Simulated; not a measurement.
## InH2Cl (SMILES [H][In]([H])[Cl]): the electronic atomisation energy, rung by rung

The species is InH2Cl (4 atoms), meant as a singlet with charge 0. As SMILES, `[H][In]([H])[Cl]`. Geometry: a GFN2-xTB relaxation, a rough one for these elements and not checked as a minimum.

Quantity: the electronic atomisation energy, in eV. The values are calculated. Electronic energies at fixed atoms, without zero-point motion or spin-orbit coupling.

```tsv
level	kind	program	value (eV)	less FCI/STO-3G	CPU time (all runs)
revPBE/STO-3G	GGA	unnamed code	14.37	+1.90	4.5 s
r2SCAN/STO-3G	meta-GGA	unnamed code	14.78	+2.31	14 s
PBE0/STO-3G	global hybrid	unnamed code	14.29	+1.82	3.6 s
r2SCAN0/STO-3G	hybrid meta-GGA	unnamed code	14.42	+1.95	10 s
CAM-B3LYP/STO-3G	range-separated hybrid	unnamed code	14.63	+2.16	4.3 s
B2PLYP/STO-3G	double hybrid	unnamed code	13.75	+1.28	4.8 s
RPA@PBE/STO-3G	RPA	unnamed code	11.29	-1.18	6.1 s
MP2/STO-3G	perturbation theory	unnamed code	12.39	-0.08	1 s
CCSDT/STO-3G	coupled cluster or CI	unnamed code	12.47	0.00	2.2 s
FCI/STO-3G	exact in the basis	unnamed code	12.47	0.00	6.9 s
```

FCI/STO-3G is exact within its basis and frozen core, so for wave-function methods in that basis the difference is their error; functionals converge differently with the basis, so for them it is only a difference. All-electron rows without a relativistic Hamiltonian named are non-relativistic. The values span 11.29 to 14.78 eV. All rows use very small basis sets, so none should be taken for the real molecule's value. In the correlated wave-function rows the outer d shell of In is correlated, in sets not made for it. In so small a basis fixed costs decide the times, and correlated methods can beat functionals. CPU times are rough (shared hosts).

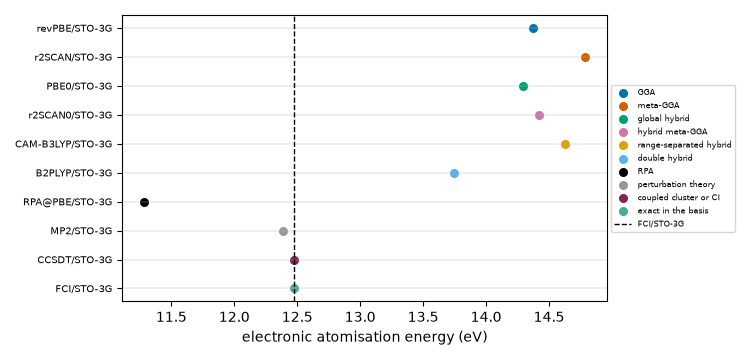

The values of the table, level by level.

Hardware used for the timed runs behind this: one thread of Arm Neoverse V1. The machines were shared, and the program was a development build.
